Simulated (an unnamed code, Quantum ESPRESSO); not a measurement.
# STM maps of 1T-SnI2, 1 layer, part 2 of 3

Wanted: constant-height and constant-current maps of 1T-SnI2, 1 layer.

Quantum ESPRESSO 7.5; plane-wave DFT, PBE, GBRV ultrasoft pseudopotentials; geometry and cross-check by the unnamed code with PAW datasets.

So far. Step 2 (Geometry from the unnamed code): The relaxation lowers the energy by 1237 meV an atom.

### 3. Self-consistent run

Both faces are alike, so no dipole correction is needed.

Level of this step: plane-wave DFT, PBE, GBRV ultrasoft pseudopotentials (Quantum ESPRESSO 7.5).

The input, scf.in:

```
&control
  prefix = 'scf'
  outdir = './out'
  pseudo_dir = './pseudo'
  calculation = 'scf'
  tprnfor = .true.
/
&system
  ibrav = 0
  nat = 3
  ntyp = 2
  ecutwfc = 40
  ecutrho = 200
  occupations = 'smearing'
  smearing = 'gaussian'
  degauss = 0.01
/
&electrons
  conv_thr = 1e-07
  mixing_beta = 0.4
  electron_maxstep = 120
  mixing_mode = 'local-TF'
/
ATOMIC_SPECIES
  I   126.9045  i_pbe_v1.uspp.F.UPF
  Sn  118.7100  sn_pbe_v1.4.uspp.F.UPF
CELL_PARAMETERS angstrom
  4.59000000001699 0.00000000000000 0.00000000000000
  -2.29500000000849 3.97505660338529 0.00000000000000
  0.00000000000000 0.00000000000000 17.78885438200000
ATOMIC_POSITIONS crystal
  I   0.666666666667 0.333333333333 0.396415435237
  Sn  0.000000000000 0.000000000000 0.500000000000
  I   0.333333333333 0.666666666667 0.603584564763
K_POINTS automatic
  6 6 1 0 0 0
```

Started as:

```
> OMP_NUM_THREADS=1 mpirun -n 2 pw.x -nk 2 -in scf.in > scf.out
```

The log of the run:

```text
Program PWSCF v.7.5 starts
[citation notice left out]

     Parallel version (MPI & OpenMP), running on       2 processor cores
     Number of MPI processes:                 2
     Threads/MPI process:                     1

     MPI processes distributed on     1 nodes
[...]
Current dimensions of program PWSCF are:
     Max number of different atomic species (ntypx) = 10
     Max number of k-points (npk) =  40000
     Max angular momentum in pseudopotentials (lmaxx) =  4
     Message from routine setup:
     using ibrav=0 with symmetry is DISCOURAGED, use correct ibrav instead

     K-points division:     npool     =       2
     Subspace diagonalization in iterative solution of the eigenvalue problem:
     a serial algorithm will be used

     G-vector sticks info
     --------------------
     sticks:   dense  smooth     PW     G-vecs:    dense   smooth      PW
     Sum        1039     835    241               104785    74793   11701

     Using Slab Decomposition

     bravais-lattice index     =            0
     lattice parameter (alat)  =       8.6738  a.u.
     unit-cell volume          =    2190.2848 (a.u.)^3
     number of atoms/cell      =            3
     number of atomic types    =            2
     number of electrons       =        28.00
     number of Kohn-Sham states=           18
     kinetic-energy cutoff     =      40.0000  Ry
     charge density cutoff     =     200.0000  Ry
     scf convergence threshold =      1.0E-07
     mixing beta               =       0.4000
     number of iterations used =            8  local-TF  mixing
     Exchange-correlation=  SLA  PW   PBX  PBC
                           (   1   4   3   4   0   0   0)

     celldm(1)=   8.673843  celldm(2)=   0.000000  celldm(3)=   0.000000
     celldm(4)=   0.000000  celldm(5)=   0.000000  celldm(6)=   0.000000

     crystal axes: (cart. coord. in units of alat)
               a(1) = (   1.000000   0.000000   0.000000 )
               a(2) = (  -0.500000   0.866025   0.000000 )
               a(3) = (   0.000000   0.000000   3.875567 )

     reciprocal axes: (cart. coord. in units 2 pi/alat)
               b(1) = (  1.000000  0.577350 -0.000000 )
               b(2) = (  0.000000  1.154701  0.000000 )
               b(3) = (  0.000000 -0.000000  0.258027 )

     PseudoPot. # 1 for I  read from file:
     ./pseudo/i_pbe_v1.uspp.F.UPF
     Pseudo is Ultrasoft + core correction, Zval =  7.0
     Generated by new atomic code, or converted to UPF format
     Using radial grid of  893 points,  6 beta functions with:
                l(1) =   0
                l(2) =   0
                l(3) =   1
                l(4) =   1
                l(5) =   2
                l(6) =   2
     Q(r) pseudized with  8 coefficients,  rinner =    1.500   1.500   1.500
                                                       1.500   1.500

     PseudoPot. # 2 for Sn read from file:
     ./pseudo/sn_pbe_v1.4.uspp.F.UPF
     Pseudo is Ultrasoft + core correction, Zval = 14.0
     Generated by new atomic code, or converted to UPF format
     Using radial grid of  891 points,  6 beta functions with:
                l(1) =   0
                l(2) =   0
                l(3) =   1
                l(4) =   1
                l(5) =   2
                l(6) =   2
     Q(r) pseudized with  8 coefficients,  rinner =    1.350   1.350   1.350
                                                       1.350   1.350

     atomic species   valence    mass     pseudopotential
     I                 7.00   126.90450     I ( 1.00)
     Sn               14.00   118.71000     Sn( 1.00)

     12 Sym. Ops., with inversion, found

   Cartesian axes

     site n.     atom                  positions (alat units)
         1        I      tau(   1) = (   0.5000000   0.2886751   1.5363347  )
         2        Sn     tau(   2) = (   0.0000000   0.0000000   1.9377837  )
         3        I      tau(   3) = (  -0.0000000   0.5773503   2.3392327  )

     number of k points=     7  Gaussian smearing, width (Ry)=  0.0100
                       cart. coord. in units 2pi/alat
        k(    1) = (   0.0000000   0.0000000   0.0000000), wk =   0.0555556
        k(    2) = (   0.0000000   0.1924501   0.0000000), wk =   0.3333333
        k(    3) = (   0.0000000   0.3849002   0.0000000), wk =   0.3333333
        k(    4) = (   0.0000000  -0.5773503   0.0000000), wk =   0.1666667
        k(    5) = (   0.1666667   0.2886751   0.0000000), wk =   0.3333333
        k(    6) = (   0.1666667   0.4811252   0.0000000), wk =   0.6666667
        k(    7) = (   0.3333333   0.5773503   0.0000000), wk =   0.1111111

     Dense  grid:   104785 G-vectors     FFT dimensions: (  40,  40, 160)

     Smooth grid:    74793 G-vectors     FFT dimensions: (  36,  36, 135)

     Check: negative core charge=   -0.000002

     Initial potential from superposition of free atoms

     starting charge      26.9997, renormalised to      28.0000

     negative rho (up, down):  1.968E-04 0.000E+00
     Starting wfcs are   17 randomized atomic wfcs +    1 random wfcs

     Self-consistent Calculation

     iteration #  1     ecut=    40.00 Ry     beta= 0.40
     Davidson diagonalization with overlap
     ethr =  1.00E-02,  avg # of iterations =  5.7

     Threshold (ethr) on eigenvalues was too large:
     Diagonalizing with lowered threshold

     Davidson diagonalization with overlap
     ethr =  9.96E-04,  avg # of iterations =  1.6

     negative rho (up, down):  2.067E-05 0.000E+00

     total energy              =    -290.72842610 Ry
     estimated scf accuracy    <       0.30711369 Ry

     iteration #  2     ecut=    40.00 Ry     beta= 0.40
[...]
negative rho (up, down):  2.413E-06 0.000E+00

[...]
total energy              =    -290.61440596 Ry
     estimated scf accuracy    <       0.17578665 Ry

     iteration #  3     ecut=    40.00 Ry     beta= 0.40
[...]
negative rho (up, down):  1.130E-07 0.000E+00

[...]
total energy              =    -290.65718005 Ry
     estimated scf accuracy    <       0.00870771 Ry

     iteration #  4     ecut=    40.00 Ry     beta= 0.40
[...]
negative rho (up, down):  2.164E-08 0.000E+00

[...]
total energy              =    -290.65722290 Ry
     estimated scf accuracy    <       0.00195626 Ry

     iteration #  5     ecut=    40.00 Ry     beta= 0.40
[...]
negative rho (up, down):  1.757E-07 0.000E+00

[...]
total energy              =    -290.65725589 Ry
     estimated scf accuracy    <       0.00040511 Ry

     iteration #  6     ecut=    40.00 Ry     beta= 0.40
[...]
negative rho (up, down):  1.878E-06 0.000E+00

[...]
total energy              =    -290.65723883 Ry
     estimated scf accuracy    <       0.00057326 Ry

     iteration #  7     ecut=    40.00 Ry     beta= 0.40
[...]
negative rho (up, down):  1.843E-06 0.000E+00

[...]
total energy              =    -290.65740200 Ry
     estimated scf accuracy    <       0.00001021 Ry

     iteration #  8     ecut=    40.00 Ry     beta= 0.40
[...]
negative rho (up, down):  2.703E-05 0.000E+00

[...]
total energy              =    -290.65740252 Ry
     estimated scf accuracy    <       0.00000303 Ry

     iteration #  9     ecut=    40.00 Ry     beta= 0.40
[...]
negative rho (up, down):  4.128E-05 0.000E+00

[...]
total energy              =    -290.65740278 Ry
     estimated scf accuracy    <       0.00000066 Ry

     iteration # 10     ecut=    40.00 Ry     beta= 0.40
[...]
negative rho (up, down):  6.607E-05 0.000E+00

[...]
total energy              =    -290.65740286 Ry
     estimated scf accuracy    <       0.00000017 Ry

     iteration # 11     ecut=    40.00 Ry     beta= 0.40
[...]
negative rho (up, down):  6.791E-05 0.000E+00

[...]
End of self-consistent calculation

          k = 0.0000 0.0000 0.0000 (  9325 PWs)   bands (ev):

   -23.1630 -23.1608 -23.1608 -23.1591 -23.1591 -14.3448 -13.9343  -8.0377
    -3.6736  -3.4846  -3.4846  -3.3089  -3.3089  -2.7420  -0.3065   0.5642
     0.5642   2.8695

          k = 0.0000 0.1925 0.0000 (  9375 PWs)   bands (ev):

   -23.1627 -23.1618 -23.1603 -23.1593 -23.1583 -14.2513 -13.8875  -8.1226
    -4.3168  -3.8352  -3.8114  -3.6003  -3.2555  -2.3802   0.1771   0.7443
     0.8071   3.2041

          k = 0.0000 0.3849 0.0000 (  9363 PWs)   bands (ev):

   -23.1656 -23.1616 -23.1605 -23.1587 -23.1557 -14.0348 -13.8037  -8.3705
    -5.1684  -4.3247  -4.2100  -3.5340  -3.3400  -2.6677   0.4339   1.1498
     1.4165   3.1652

          k = 0.0000-0.5774 0.0000 (  9360 PWs)   bands (ev):

   -23.1672 -23.1617 -23.1607 -23.1579 -23.1542 -13.8890 -13.7877  -8.5342
    -5.4891  -4.3982  -4.3692  -3.5340  -3.3980  -2.9287   0.5068   1.2549
     1.5035   2.9079

          k = 0.1667 0.2887 0.0000 (  9365 PWs)   bands (ev):

   -23.1641 -23.1616 -23.1606 -23.1594 -23.1565 -14.0953 -13.8212  -8.2912
    -4.7801  -4.6415  -3.9473  -3.6189  -3.4173  -2.3711   0.6520   0.9209
     1.2274   3.5510

          k = 0.1667 0.4811 0.0000 (  9350 PWs)   bands (ev):

   -23.1658 -23.1616 -23.1608 -23.1583 -23.1553 -13.9007 -13.7768  -8.5063
    -5.2978  -4.7805  -4.4322  -3.6659  -3.4562  -2.5466   0.9202   1.1340
     1.5000   3.4392

[...]
the Fermi energy is    -1.3081 ev

!    total energy              =    -290.65740290 Ry
     estimated scf accuracy    <       0.00000002 Ry
     smearing contrib. (-TS)   =      -0.00000000 Ry
     internal energy E=F+TS    =    -290.65740290 Ry

     The total energy is F=E-TS. E is the sum of the following terms:
     one-electron contribution =    -524.53571918 Ry
     hartree contribution      =     269.64722704 Ry
     xc contribution           =    -139.67466171 Ry
     ewald contribution        =     103.90575094 Ry

     convergence has been achieved in  11 iterations

     negative rho (up, down):  6.791E-05 0.000E+00

     Forces acting on atoms (cartesian axes, Ry/au):

     atom    1 type  1   force =     0.00000000   -0.00000000    0.00073543
     atom    2 type  2   force =     0.00000000    0.00000000    0.00000000
     atom    3 type  1   force =     0.00000000    0.00000000   -0.00073543

     Total force =     0.001040     Total SCF correction =     0.000121
     SCF correction compared to forces is large: reduce conv_thr to get better values

[...]
=------------------------------------------------------------------------------=
   JOB DONE.
=------------------------------------------------------------------------------=
```

This step gave:

```
free energy  : -3954.5954 eV
Fermi energy : -1.308 eV
```

### 4. Potential by pp.x

The electrostatic potential (plot_num = 11) is written and averaged over planes.

The input, pot.in:

```
&inputpp
  prefix = 'scf'
  outdir = './out'
  filplot = 'pot.dat'
  plot_num = 11
/
```

Started as:

```
> OMP_NUM_THREADS=1 mpirun -n 2 pp.x -in pot.in > pot.out
```

The log of the run:

```text
[banner, memory and clock lines left out]
Program POST-PROC v.7.5 starts

          URL

     ./out/scf.save/

     IMPORTANT: XC functional enforced from input :
     Exchange-correlation= PBE
                           (   1   4   3   4   0   0   0)
     Any further DFT definition will be discarded
     Please, verify this is what you really want

     Check: negative core charge=   -0.000002

     negative rho (up, down):  6.791E-05 0.000E+00

     Calling punch_plot, plot_num =  11
     Writing data to file  pot.dat
     Message from routine chdens:
     namelist plot not found or invalid, exiting
```

This step gave:

| Quantity | Value |
| --- | --- |
| slope of the potential above | 6.67e-5 eV/Å |
| upper vacuum line continued to the top atoms, over the Fermi level | 4.995 eV |
| slope of the potential below | -5.85e-5 eV/Å |
| lower vacuum line continued to the bottom atoms, over the Fermi level | 4.995 eV |
| vacuum level at the upper face over a Fermi level inside the gap | 4.995 eV |
| vacuum level at the lower face over a Fermi level inside the gap | 4.995 eV |

Electrostatic potential energy of an electron; zero at the Fermi level, which the smearing puts inside the gap. The potential energy, planar mean by z:

```csv
z (Å),"potential energy, planar mean (eV)"
0,5.00
2,5.00
4,4.99
6,3.03
8,-1.54
10,-2.60
12,3.93
14,4.99
16,5.00
```

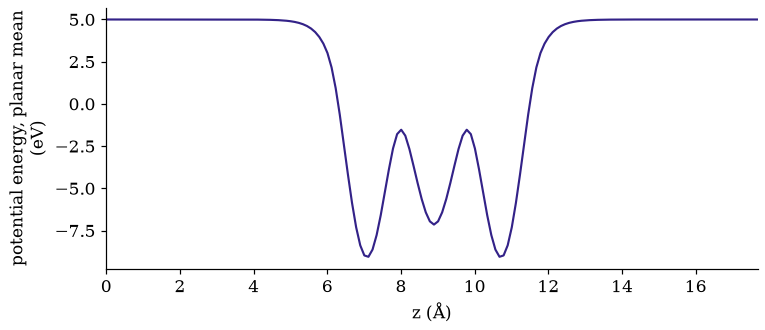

Potential energy, planar mean, plotted against z.

The vacuum is flat to 0.1 meV/Å, so its level is well defined. Inside the slab the curve depends on the local part of the pseudopotentials; only the vacuum level has a meaning of its own.

### 5. Non-self-consistent run on a denser mesh

An energy window needs more k-points and empty bands than the ground state, and tightly converged tails in the vacuum.

nscf.in, as its differences from the input of step 3:

```diff
@@ -1,7 +1,6 @@
 &control
-  prefix = 'scf'
+  prefix = 'nscf'
   outdir = './out'
   pseudo_dir = './pseudo'
-  calculation = 'scf'
-  tprnfor = .true.
+  calculation = 'nscf'
 /
@@ -16,5 +15,6 @@
   degauss = 0.01
+  nbnd = 21
 /
 &electrons
-  conv_thr = 1e-07
+  conv_thr = 1e-09
   mixing_beta = 0.4
@@ -22,2 +22,3 @@
   mixing_mode = 'local-TF'
+  diago_full_acc = .true.
 /
@@ -35,2 +36,2 @@
 K_POINTS automatic
-  6 6 1 0 0 0
+  18 18 1 0 0 0
```

Started as:

```
> cp -r out/scf.save out/nscf.save
> cp out/scf.xml out/nscf.xml
> OMP_NUM_THREADS=1 mpirun -n 2 pw.x -nk 1 -in nscf.in > nscf.out
```

The log of the run:

```text
[banner, memory and clock lines left out]
Program PWSCF v.7.5 starts
[citation notice left out]

[...]
Message from routine setup:
[...]
bravais-lattice index     =            0
     lattice parameter (alat)  =       8.6738  a.u.
     unit-cell volume          =    2190.2848 (a.u.)^3
     number of atoms/cell      =            3
     number of atomic types    =            2
     number of electrons       =        28.00
     number of Kohn-Sham states=           21
     kinetic-energy cutoff     =      40.0000  Ry
     charge density cutoff     =     200.0000  Ry
     Exchange-correlation=  SLA  PW   PBX  PBC
                           (   1   4   3   4   0   0   0)

[...]
PseudoPot. # 1 for I  read from file:
     ./pseudo/i_pbe_v1.uspp.F.UPF
     Pseudo is Ultrasoft + core correction, Zval =  7.0
     Generated by new atomic code, or converted to UPF format
     Using radial grid of  893 points,  6 beta functions with:
                l(1) =   0
                l(2) =   0
                l(3) =   1
                l(4) =   1
                l(5) =   2
                l(6) =   2
     Q(r) pseudized with  8 coefficients,  rinner =    1.500   1.500   1.500
                                                       1.500   1.500

     PseudoPot. # 2 for Sn read from file:
     ./pseudo/sn_pbe_v1.4.uspp.F.UPF
     Pseudo is Ultrasoft + core correction, Zval = 14.0
     Generated by new atomic code, or converted to UPF format
     Using radial grid of  891 points,  6 beta functions with:
                l(1) =   0
                l(2) =   0
                l(3) =   1
                l(4) =   1
                l(5) =   2
                l(6) =   2
     Q(r) pseudized with  8 coefficients,  rinner =    1.350   1.350   1.350
                                                       1.350   1.350

     atomic species   valence    mass     pseudopotential
     I                 7.00   126.90450     I ( 1.00)
     Sn               14.00   118.71000     Sn( 1.00)

     12 Sym. Ops., with inversion, found

[...]
number of k points=    37  Gaussian smearing, width (Ry)=  0.0100
[...]
Dense  grid:   104785 G-vectors     FFT dimensions: (  40,  40, 160)

     Smooth grid:    74793 G-vectors     FFT dimensions: (  36,  36, 135)

     Check: negative core charge=   -0.000002

     The potential is recalculated from file :
     ./out/nscf.save/charge-density

     negative rho (up, down):  6.791E-05 0.000E+00
     Starting wfcs are   17 randomized atomic wfcs +    4 random wfcs

     Band Structure Calculation
     Davidson diagonalization with overlap
     c_bands:  1 eigenvalues not converged

     ethr =  3.57E-12,  avg # of iterations = 78.4

     End of band structure calculation

          k = 0.0000 0.0000 0.0000 (  9325 PWs)   bands (ev):

   -23.1601 -23.1578 -23.1578 -23.1561 -23.1561 -14.3442 -13.9339  -8.0364
    -3.6730  -3.4839  -3.4839  -3.3083  -3.3083  -2.7412  -0.3054   0.5654
     0.5654   2.8699   3.2575   3.9004   4.5174

          k = 0.0000 0.0642 0.0000 (  9335 PWs)   bands (ev):

   -23.1600 -23.1580 -23.1577 -23.1562 -23.1561 -14.3333 -13.9282  -8.0454
    -3.6703  -3.6506  -3.5427  -3.3722  -3.2840  -2.6350  -0.2044   0.5474
     0.5973   2.9170   3.2678   3.9624   4.5407

[...]
the Fermi energy is    -1.0600 ev
     (compare with:    -1.3081 eV, computed in scf)

[...]
```

Numbers from this step:

- Fermi energy: -1.06 eV

### 6. Image for the window -1 to 0 eV

plot_num = 10 sums |ψ|² between emin and emax. In the Tersoff-Hamann picture the current is taken as proportional to this sum, best at low bias; filled states show at negative sample bias.

The input, ildos0.in:

```
&inputpp
  prefix = 'nscf'
  outdir = './out'
  filplot = 'ildos0.dat'
  plot_num = 10
  emin = -2.06
  emax = -1.06
/
```

Started as:

```
> OMP_NUM_THREADS=1 mpirun -n 2 pp.x -in ildos0.in > ildos0.out
```

The log of the run:

```text
[banner, memory and clock lines left out]
Program POST-PROC v.7.5 starts

          URL

     ./out/nscf.save/

     IMPORTANT: XC functional enforced from input :
     Exchange-correlation= PBE
                           (   1   4   3   4   0   0   0)
     Any further DFT definition will be discarded
     Please, verify this is what you really want

     Check: negative core charge=   -0.000002

     negative rho (up, down):  6.791E-05 0.000E+00

     Calling punch_plot, plot_num =  10
     Writing data to file  ildos0.dat
     Message from routine chdens:
     namelist plot not found or invalid, exiting
```

Window -1 to 0 eV. The planar mean of the window's density stays at 0 e/Å³ for height over the top atom from 1.5 to 4.9 Å.

The density is 0 e/Å³ all over the map of a1 and a2.

The density is 0 e/Å³ all over the map of a1 and a2.

(Continued in part 3 of 3.)

[Logs are printed without paths, hosts, clocks, repeated set-up lines and the standing remarks that a program may print on its own settings, such as how far it seeks lower states.]

[Hosts, paths, dates, database ids (printed as entryN), source tags and the programs' standing remarks are cut or masked in the printed files.]

[Maps of the electrostatic potential energy from the unnamed code leave out the sawtooth potential of an applied field or a dipole correction, so their vacuum need not be flat; planar profiles and work functions include it.]
